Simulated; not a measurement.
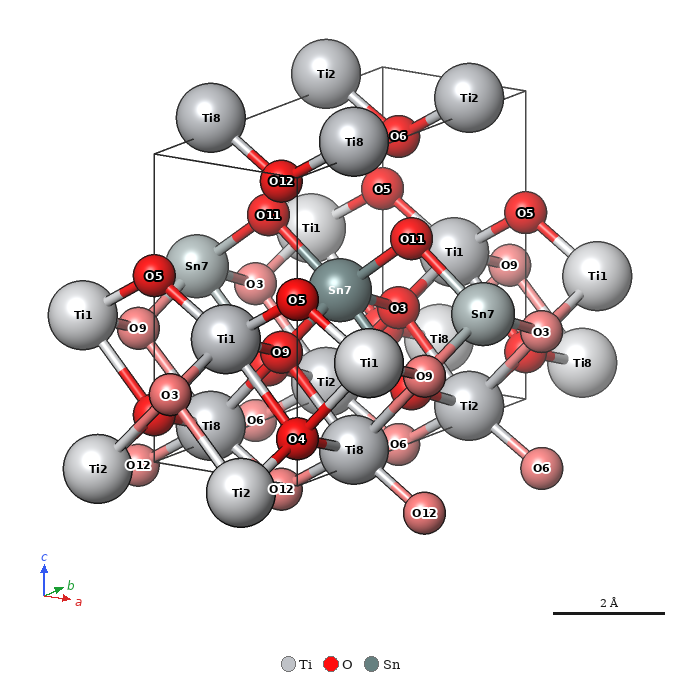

Fig. 1: The input geometry (ball-and-stick view of the cell of the calculation, seen at an oblique angle; neighbours outside the cell are drawn fainter; atoms are numbered from 1 in the order of the input). An atom can appear more than once, as a periodic image.

# Band-structure calculation of Ti3SnO8 (part 1 of 2)

The run: band-structure calculation of Ti3SnO8 (12 atoms in the cell). Method and program: DFT, PBE, plane waves, PAW, no spin polarisation.

The structure was built on a prototype by a generator; it need not be a known phase. The geometry comes from this level: r2SCAN. Figures and captions count atoms from 1; the log counts them from 0 in places.

### Input
```yaml
crystal:
  lattice:
    - [3.1071030467, 0.0, 0.0]
    - [0.0, 7.4780339099, 0.0]
    - [0.0, 0.0, 5.7610036454]
  atoms:
    - { symbol: Ti, position: [0.5, 0.0, 0.4376189663] }
    - { symbol: Ti, position: [0.0, 0.7524146864, 0.0476962775] }
    - { symbol: O, position: [0.5, 0.7563765845, 0.3264231977] }
    - { symbol: O, position: [0.0, 0.0, 0.1533758448] }
    - { symbol: O, position: [0.0, 0.0, 0.6050613975] }
    - { symbol: O, position: [0.5, 0.7571276817, 0.882067723] }
    - { symbol: Sn, position: [0.5, 0.5, 0.4555320666] }
    - { symbol: Ti, position: [0.0, 0.2475853136, 0.0476962775] }
    - { symbol: O, position: [0.5, 0.2436234155, 0.3264231977] }
    - { symbol: O, position: [0.0, 0.5, 0.1742975436] }
    - { symbol: O, position: [0.0, 0.5, 0.6617397847] }
    - { symbol: O, position: [0.5, 0.2428723183, 0.882067723] }
kpoints:
  mp_grid: { grid: [8, 4, 4] }
  band_path:
    path:
      - [[0.0, 0.0, 0.0], [0.5, 2.755460642124e-33, 1.493174151325e-33], [0.5, 0.5, -6.50738381667e-18], [1.777537390394e-50, 0.5, -6.50738381667e-18], [0.0, 0.0, 0.0], [6.703119941034e-51, -2.031339857071e-33, 0.5], [0.5, -6.960372460456e-35, 0.5], [0.5, 0.5, 0.5], [6.115223550363e-50, 0.5, 0.5], [6.703119941034e-51, -2.031339857071e-33, 0.5]]
      - [[0.5, 2.755460642124e-33, 1.493174151325e-33], [0.5, -6.960372460456e-35, 0.5]]
      - [[1.777537390394e-50, 0.5, -6.50738381667e-18], [6.115223550363e-50, 0.5, 0.5]]
      - [[0.5, 0.5, -6.50738381667e-18], [0.5, 0.5, 0.5]]
    npoints: 10
hamiltonian:
  xc: pbe
scf:
  occupations: { method: fermi_dirac, width: 0.02 }
  n_extra_bands: 7
output:
  forces: true
  stress: true
  eigenvalues: true
  write_density: true
  write_potential: true
  elf: true
  volumetric_format: npy
```

### Log
```
scf.n_extra_bands = 7 over 49 filled bands (N_el = 98.0): the run solves 56 bands
Engine: dft, x86_64-unknown-linux-gnu
Pseudopotentials: kind: paw
Pseudopotential: Ti, paw, valence charge 12, recommended cutoff 420 eV (normal), Ti.paw
Pseudopotential: O, paw, valence charge 6, recommended cutoff 420 eV (normal), O.paw
Pseudopotential: Sn, paw, valence charge 14, recommended cutoff 420 eV (normal), Sn.paw
Functional definition: PBE
  parameter kappa = 0.804
  parameter beta = 0.06672455060314922
  exchange = pbe_x(kappa = kappa, mu = beta*pi^2/3)
  correlation = pbe_c(beta = beta)
Crystal: 12 atoms, lattice volume = 133.857 Å³
Basis set: ecut = 420 eV, 2613 PW (Γ), exchange–correlation on 48×100×80 points (8 copies of the dense FFT grid, shifted against one another)
Bands: 56, of which v1, the nominal top of the filled ones, is band 49 counted from 1 (48 counted from 0)
Symmetry: 4 space group operations
Space group: Pmm2 (ITA 25), of the structure as read, at distance tolerance 5.1e-5 Å
k-points: 45 of 128 (time reversal used)
Non-local potential: Ti, projectors of the file, l = 0: 3, l = 1: 2, l = 2: 3, l = 3: 1
Non-local potential: O, projectors of the file, l = 0: 2, l = 1: 2, l = 2: 1
Non-local potential: Sn, projectors of the file, l = 0: 2, l = 1: 2, l = 2: 2, l = 3: 2
PAW form: soft (Blöchl's): semilocal exchange-correlation on the pseudo side does not see the compensation charge
PAW one-centre angular grid: Ti, 590 points (default); XC on 64 Gauss nodes
PAW one-centre angular grid: O, 110 points (default); XC on 64 Gauss nodes
PAW one-centre angular grid: Sn, 590 points (default); XC on 64 Gauss nodes
Initial density: superposition of atomic densities (neutral atoms: chi_scale 0, normalization atom), corrected by the library's trained network
Initial wavefunctions: pseudopotential atomic-orbital guess
Functional: x = pbe(κ = 0.804, μ = 0.2195149727645171), c = pbe(β = 0.06672455060314922)
SCF iter   1: F=—  HF=-18073.854147 eV  |F-HF|=—  |Δ(HF+E_count)|=         —  Δρ=5.04e-3  dr2=2.49e-2  ethr=1.77e-3  ⟨swp⟩=6.1  Hψ=9798  notcnv=0
preconditioner: auto → Resta (q_TF=auto, 2.590 Å⁻¹)  ε∞=6.9  [insulator: Δε(μ)=2.732 eV  Ē_g=11.401 eV  σ=0.020 eV  W_gap=1.00  n_scr=40 (ndim 8)  ℏωp=27.6 eV  f_vac=0.033  D(μ)=0.00/eV (n_scr^D=0)  ε∞_Penn≈6.9]
SCF iter   2: F=—  HF=-18073.853697 eV  |F-HF|=—  |Δ(HF+E_count)|=   4.50e-4  Δρ=2.78e-3  dr2=5.47e-3  ethr=2.54e-5  ⟨swp⟩=2.3  Hψ=4271  notcnv=0  defer=68
SCF iter   3: F=—  HF=-18073.854476 eV  |F-HF|=—  |Δ(HF+E_count)|=   7.78e-4  Δρ=1.44e-3  dr2=2.51e-3  ethr=5.59e-6  ⟨swp⟩=2.0  Hψ=3892  notcnv=0  defer=68
SCF iter   4: F=—  HF=-18073.854961 eV  |F-HF|=—  |Δ(HF+E_count)|=   4.85e-4  Δρ=4.82e-4  dr2=3.61e-4  ethr=2.56e-6  ⟨swp⟩=2.0  Hψ=3735  notcnv=0  defer=68
SCF iter   5: F=—  HF=-18073.854155 eV  |F-HF|=—  |Δ(HF+E_count)|=   8.06e-4  Δρ=2.05e-4  dr2=7.24e-5  ethr=3.68e-7  ⟨swp⟩=2.0  Hψ=3645  notcnv=0  defer=68
SCF iter   6: F=—  HF=-18073.854631 eV  |F-HF|=—  |Δ(HF+E_count)|=   4.76e-4  Δρ=1.16e-4  dr2=1.81e-5  ethr=7.38e-8  ⟨swp⟩=2.0  Hψ=3602  notcnv=0  defer=68
SCF iter   7: F=—  HF=-18073.854633 eV  |F-HF|=—  |Δ(HF+E_count)|=   1.79e-6  Δρ=6.57e-5  dr2=6.89e-6  ethr=1.85e-8  ⟨swp⟩=2.0  Hψ=3754  notcnv=0  defer=68
SCF iter   8: F=—  HF=-18073.854633 eV  |F-HF|=—  |Δ(HF+E_count)|=   8.05e-8  Δρ=1.96e-5  dr2=5.87e-7  ethr=7.03e-9  ⟨swp⟩=2.0  Hψ=3466  notcnv=0  defer=68
SCF iter   9: F=—  HF=-18073.854633 eV  |F-HF|=—  |Δ(HF+E_count)|=   3.09e-7  Δρ=1.12e-5  dr2=1.62e-7  ethr=5.99e-10  ⟨swp⟩=2.0  Hψ=3823  notcnv=0  defer=68
SCF iter  10: F=-18073.854633 eV  HF=-18073.854633 eV  |F-HF|=4.37e-9  |Δ(HF+E_count)|=   3.82e-8  Δρ=3.27e-6  dr2=1.64e-8  ethr=1.02e-10  ⟨swp⟩=17.1  Hψ=26552  notcnv=0
SCF 1 converged in 10 iterations: F = -18073.854633 eV  dr2 = 1.64e-8
  greatest PAW one-centre occupation: 0.999 electrons in one spin orbital (limit 2), on the Ti atom at site 0 (counted from 0), in its partial waves of l = 0
```

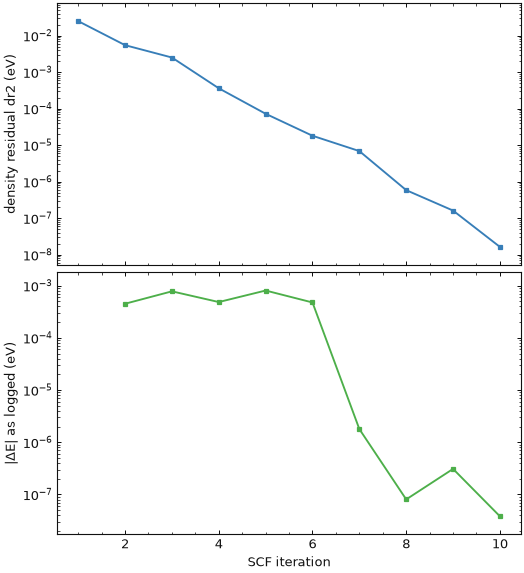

Fig. 2: Convergence of the self-consistent field: density residual dr2 and size of the energy change against the SCF iteration. The residual falls at every step.

```
NSCF: frozen V_eff on 124 k-points
SCF converged after 10 iterations
Free energy (F): -18073.854633 eV
Harris-Foulkes:  -18073.854633 eV  (|F-HF|=4.37e-9)
Internal energy: -18073.854633 eV  (E = F + TS)
E sigma→0 (E₀):  -18073.854633 eV
Fermi energy:    9.821617 eV
--- Per-component energies (eV) ---
  E_band       = -683.007757
  E_kinetic    = 2412.752895
  E_local      = -6509.751431  (includes V_loc(G=0)·N_el)
  E_nonlocal   = 364.408493
  E_hartree    = 2713.537295
  E_xc         = -1266.722602
  E_vxc        = -1218.033714  (∫ρ·V_xc dr)
  E_paw        = -8547.805307  (= ΣΔE_a)
  E_vpaw       = -1159.477347  (= ΣTr[D̂ρ^β])
  E_aug_tail   = 0.019966  (compensation charges beyond the density's cutoff)
  E_ewald      = -7240.293943
  E_smearing   = -0.000000  (= −TS)
  E_closure    = 0.000000  (closes the sum)
  Σ components = -18073.854633   (vs F -18073.854633, Δ=0.00e0)
--- Forces (eV/Å), atoms counted from 1 ---
  atom   1  Ti    -0.00000000    -0.00000000    -0.01513067
  atom   2  Ti     0.00000000    -0.01368966     0.04503062
  atom   3  O     -0.00000000     0.14376278    -0.04154441
  atom   4  O     -0.00000000    -0.00000000    -0.05688632
  atom   5  O     -0.00000000    -0.00000000     0.19423988
  atom   6  O      0.00000000     0.01577262    -0.19086504
  atom   7  Sn     0.00000000     0.00000000    -0.03038432
  atom   8  Ti     0.00000000     0.01368966     0.04503062
  atom   9  O      0.00000000    -0.14376278    -0.04154441
  atom  10  O     -0.00000000     0.00000000    -0.19699449
  atom  11  O     -0.00000000    -0.00000000     0.47982453
  atom  12  O      0.00000000    -0.01577262    -0.19086504
  max |Σ_I F_I| component: 8.91e-5 eV/Å
--- Stress (GPa, compression-positive) ---
        6.156751      -0.000000       0.000000
       -0.000000       5.350055       0.000000
        0.000000       0.000000       5.656392
  P = ⅓ Tr σ = 5.7211 GPa (57.211 kbar)
--- Band table (eV; the first three rows and the last of 45) ---
  k-point 0: bands = ["-47.8865", "-47.8837", "-47.7090", "-24.2352", "-24.2146", "-24.1941", "-24.1159", "-24.0184", "-24.0170", "-24.0146", "-23.9922", "-23.8513", "-12.1268", "-11.4838", "-11.3962", "-11.3880", "-11.1946", "-9.9169", "-8.6117", "-8.5452", "-8.2685", "-7.8173", "-7.7017", "-7.6370", "-7.3893", "2.3731", "3.3416", "4.0482", "4.2917", "4.4375", "4.7101", "4.7156", "5.0053", "5.3334", "5.6073", "5.7998", "6.2102", "6.3296", "6.6165", "6.7613", "6.9027", "6.9404", "7.3421", "7.4307", "7.4526", "7.5010", "8.0099", "8.0709", "8.1057", "11.2534", "11.6235", "11.7941", "11.9773", "12.1315", "12.2987", "12.5363"]
  k-point 1: bands = ["-47.8865", "-47.8837", "-47.7091", "-24.2341", "-24.2155", "-24.1946", "-24.1157", "-24.0183", "-24.0178", "-24.0146", "-23.9914", "-23.8514", "-12.1262", "-11.4859", "-11.3963", "-11.3879", "-11.1947", "-9.8572", "-8.5680", "-8.5231", "-8.3533", "-7.9783", "-7.7532", "-7.6235", "-7.2583", "2.5163", "3.4440", "4.2232", "4.4252", "4.6675", "4.7270", "4.7287", "4.9893", "5.1878", "5.5529", "5.9734", "6.0583", "6.1551", "6.3552", "6.4814", "6.6860", "6.9331", "7.1128", "7.3393", "7.5681", "7.7431", "7.8444", "8.0747", "8.1472", "11.2550", "11.7794", "11.7949", "11.9602", "12.1305", "12.2705", "12.4997"]
  k-point 2: bands = ["-47.8865", "-47.8837", "-47.7091", "-24.2330", "-24.2165", "-24.1952", "-24.1154", "-24.0185", "-24.0183", "-24.0146", "-23.9907", "-23.8515", "-12.1256", "-11.4880", "-11.3963", "-11.3877", "-11.1947", "-9.7890", "-8.5182", "-8.5153", "-8.4467", "-8.0626", "-7.8106", "-7.6322", "-7.1675", "2.6791", "3.5327", "4.4827", "4.6299", "4.7539", "4.8553", "4.9734", "4.9815", "5.0659", "5.3323", "5.5975", "5.8115", "6.1323", "6.1783", "6.3428", "6.7570", "6.9635", "7.0211", "7.2038", "7.2149", "7.8126", "7.9050", "8.0775", "8.2618", "11.2566", "11.7592", "11.9429", "11.9660", "12.1287", "12.2499", "12.3666"]
  k-point 44: bands = ["-47.8592", "-47.8588", "-47.6836", "-24.3942", "-24.3939", "-24.2505", "-24.1379", "-24.1241", "-24.1238", "-24.1230", "-23.9818", "-23.9749", "-12.2453", "-11.6071", "-11.4571", "-11.3222", "-11.1576", "-8.5699", "-8.3814", "-8.1825", "-8.1293", "-7.5391", "-7.5325", "-7.4248", "-6.7502", "1.6995", "3.5427", "3.7386", "3.7864", "4.3244", "4.6390", "4.9458", "4.9553", "5.5143", "5.5550", "5.5583", "5.7927", "5.9363", "6.2057", "6.6428", "6.9043", "7.2010", "7.2599", "7.3115", "7.3956", "7.3962", "7.5784", "7.6460", "7.9947", "11.5896", "11.6421", "11.6834", "11.7528", "11.7821", "11.7973", "12.3938"]
```

Timing: the PBE band structure behind this (12 atoms in its input) took 12 s (wall time) on one NVIDIA H100 GPU, with 2 threads of AMD EPYC 7R13 (Zen 3). The host was shared with other jobs. The program was a development build.
